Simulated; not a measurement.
Lr³⁺: atomic calculation

System: the lawrencium ion Lr³⁺ in the configuration [Xe] 4f14 5d10 5f14 6s2 6p5.5 7p0.5 (6p: 3 up, 2.5 down, 7p: 0.5 up, 0 down).
Method: scalar-relativistic Kohn-Sham, BLYP, spin-polarised, spherical densities, finite nucleus (the in-house radial solver).

### Input
```
Z 103
configuration [Hg] 5f14 6p5.5 7p0.5 7s0 6d0 6f0
relativity scalar-relativistic
functional b88,lyp
spin polarised
nucleus finite rms 5.9465 fm
c 137.035999084
```

Energies in input and log are in hartree, lengths in bohr (the nuclear radius in fm).

Hardware: 1 CPU thread, shared host.

### The program's output
```
1s      1   1.0000       -5651.63390226
2s      1   1.0000       -1106.72755891
2p      1   3.0000        -876.91029802
3s      1   1.0000        -289.90361940
3p      1   3.0000        -227.67981525
3d      1   5.0000        -182.90529573
4s      1   1.0000         -79.26668651
4p      1   3.0000         -59.04502854
4d      1   5.0000         -41.98093834
4f      1   7.0000         -25.05916224
5s      1   1.0000         -19.35501984
5p      1   3.0000         -12.80610846
5d      1   5.0000          -6.87776611
5f      1   7.0000          -1.49842784
6s      1   1.0000          -3.66739179
6p      1   3.0000          -2.14455967
7p      1   0.5000          -0.70745583
7s      1   0.0000          -1.00879692
6d      1   0.0000          -0.95487918
6f      1   0.0000          -0.38256939
1s      2   1.0000       -5651.63274513
2s      2   1.0000       -1106.72695557
2p      2   3.0000        -876.90941356
3s      2   1.0000        -289.90306152
3p      2   3.0000        -227.67922739
3d      2   5.0000        -182.90470138
4s      2   1.0000         -79.26568856
4p      2   3.0000         -59.04398488
4d      2   5.0000         -41.97982541
4f      2   7.0000         -25.05812218
5s      2   1.0000         -19.35297252
5p      2   3.0000         -12.80433462
5d      2   5.0000          -6.87522255
5f      2   7.0000          -1.49124378
6s      2   1.0000          -3.65485331
6p      2   2.5000          -2.12974503
7p      2   0.0000          -0.69457461
7s      2   0.0000          -0.99879274
6d      2   0.0000          -0.94241405
6f      2   0.0000          -0.36820140
Etot -37491.22514111009
Ekin 46604.96808525118
Encl -97122.34953848063
Eh 13608.697184862705
Exc -582.5408727433453
err 1.0513242666221975e-08
it 16
```

### Orbitals

```
orbital  occupation  energy (eV)  ⟨r⟩ (bohr)  outer maximum (bohr)
  1s up           1    −153788.8     0.01143               0.00649
1s down           1    −153788.8     0.01143               0.00649
  2s up           1     −30115.6     0.04790                0.0402
2s down           1     −30115.6     0.04790                0.0402
  2p up           3     −23861.9     0.04633                0.0357
2p down           3     −23861.9     0.04633                0.0357
  3s up           1      −7888.7      0.1241                 0.115
3s down           1      −7888.7      0.1241                 0.115
  3p up           3      −6195.5      0.1312                 0.121
3p down           3      −6195.5      0.1312                 0.121
  3d up           5      −4977.1      0.1201                0.0992
3d down           5      −4977.1      0.1201                0.0992
  4s up           1      −2157.0      0.2658                 0.254
4s down           1      −2156.9      0.2658                 0.254
  4p up           3      −1606.7      0.2917                 0.278
4p down           3      −1606.7      0.2917                 0.278
  4d up           5      −1142.4      0.3012                 0.280
4d down           5      −1142.3      0.3012                 0.280
  4f up           7     −681.895      0.2897                 0.238
4f down           7     −681.866      0.2897                 0.238
  5s up           1     −526.677      0.5352                 0.514
5s down           1     −526.621      0.5352                 0.514
  5p up           3     −348.472      0.6103                 0.579
5p down           3     −348.424      0.6103                 0.579
  5d up           5     −187.154      0.7020                 0.643
5d down           5     −187.084      0.7018                 0.643
  6s up           1      −99.795       1.168                  1.07
6s down           1      −99.454       1.167                  1.07
  6p up           3      −58.356       1.475                  1.31
6p down         2.5      −57.953       1.476                  1.31
  5f up           7      −40.774      0.9773                 0.763
5f down           7      −40.579      0.9753                 0.762
  7s up           0      −27.451       2.785                  2.55
7s down           0      −27.179       2.779                  2.55
  6d up           0      −25.984       2.211                  1.84
6d down           0      −25.644       2.213                  1.85
  7p up         0.5      −19.251       3.546                  3.29
  6f up           0      −10.410       4.568                  4.02
```

### Slater integrals of the outer shells (hartree)

```csv
integral,value
"F0(7p,7p)",0.2535
"F2(7p,7p)",0.1410
"F0(7p,5f)",0.3268
"F2(7p,5f)",0.0592
"G2(7p,5f)",0.0163
"G4(7p,5f)",0.0146
"F0(7p,6p)",0.3143
"F2(7p,6p)",0.0868
"G0(7p,6p)",0.0163
"G2(7p,6p)",0.0231
"F0(7p,6s)",0.3222
"G1(7p,6s)",0.0307
"F0(7p,7s)",0.2794
"G1(7p,7s)",0.1550
```

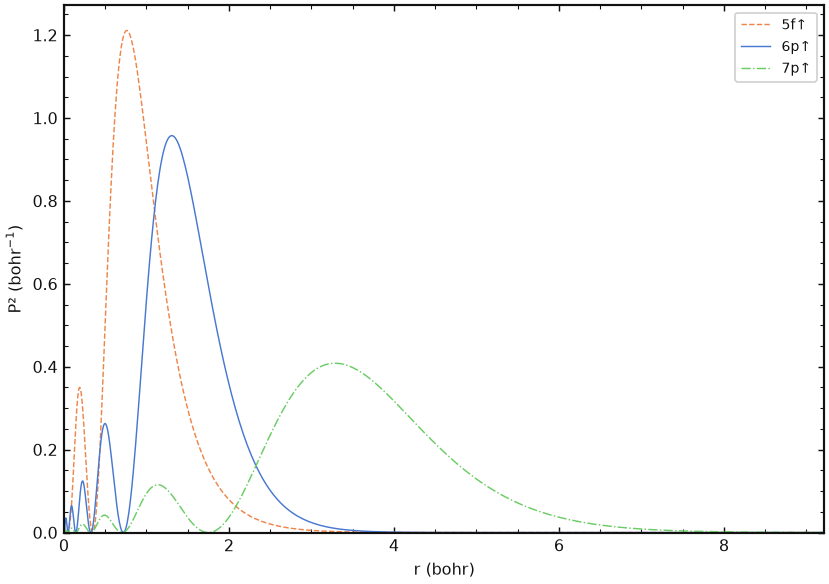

The radial probability densities P² of 5f up, 6p up and 7p up. 5f up: outer maximum at 0.763 bohr, ⟨r⟩ = 0.977 bohr, 1 node, eigenvalue −40.8 eV; 6p up: outer maximum at 1.31 bohr, ⟨r⟩ = 1.48 bohr, 4 nodes, eigenvalue −58.4 eV; 7p up: outer maximum at 3.29 bohr, ⟨r⟩ = 3.55 bohr, 5 nodes, eigenvalue −19.3 eV. The innermost lobes are too small to be seen at this scale.

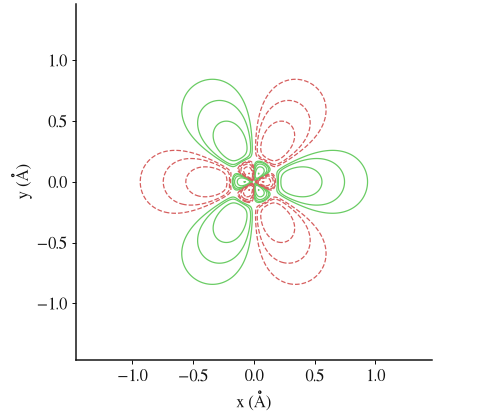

One occupied orbital of down spin is shown. In the xy plane through the nucleus, contours of ψ are drawn, solid for positive and dashed for negative values, each about twice the one before. (1 bohr = 0.529 Å.) The radial function comes from the spherical calculation and is multiplied by a real spherical harmonic; the overall sign is chosen so that the largest lobe of P(r) is positive; at the scalar-relativistic level it is the large component. It is 5f(x(x²−3y²)) of down spin. It has three nodal planes that hold the z axis and 1 radial node, at r = 0.350 bohr. The outermost maximum of P² lies at 0.762 bohr, ⟨r⟩ = 0.975 bohr, 90 % of the charge lies within 1.54 bohr, and the eigenvalue is −40.6 eV, with 7 electrons in the shell for this spin.

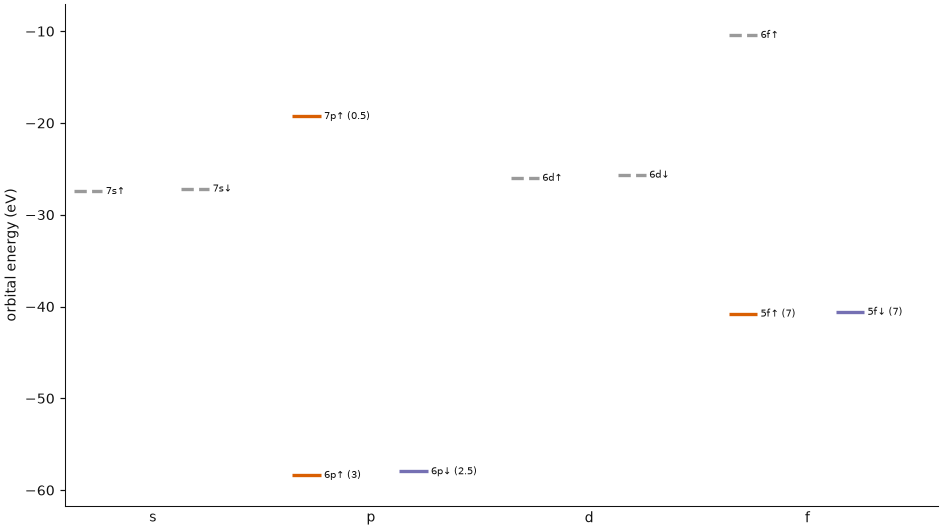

The outer levels are drawn (occupations in brackets, up spins at the left of each column and down spins at the right, empty levels dashed). The highest occupied level is 7p up at −19.3 eV. The highest 3 occupied levels, from the top down, are 7p up (−19.3 eV), 5f down (−40.6 eV), 5f up (−40.8 eV). The lowest empty level drawn is 7s up at −27.5 eV, below the highest occupied one, so this filling isn't the aufbau one. The largest exchange splitting (down less up) among the shells drawn in both spins is that of 6p, 0.403 eV. The order isn't aufbau: the empty 7s up, 7s down and 6d up levels lie under the highest occupied one.

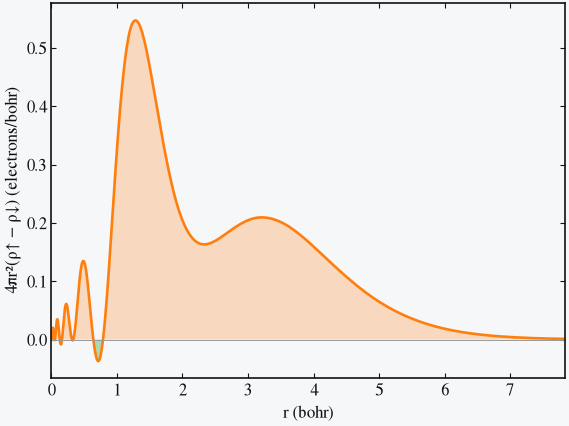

The radial spin density. The curve integrates to 1 unpaired electron, held by 6p (+0.5) and 7p (+0.5). Its largest value, 0.547 electrons/bohr, lies near r = 1.3 bohr. Regions of the opposite sign hold 0.0038 electrons in all, from the polarisation of filled shells.

### Summary

- outcome: converged
- total energy: −37491.2251 hartree
- kinetic energy: 46604.9681 hartree
- electron–nucleus energy: −97122.3495 hartree
- Hartree energy: 13608.6972 hartree
- exchange–correlation energy: −582.540873 hartree
- radius at density 0.001 e/bohr³: 3.86 bohr
- SCF iterations: 16

Cost: the run behind this took 0.21 s of wall time on one thread (processor not recorded).
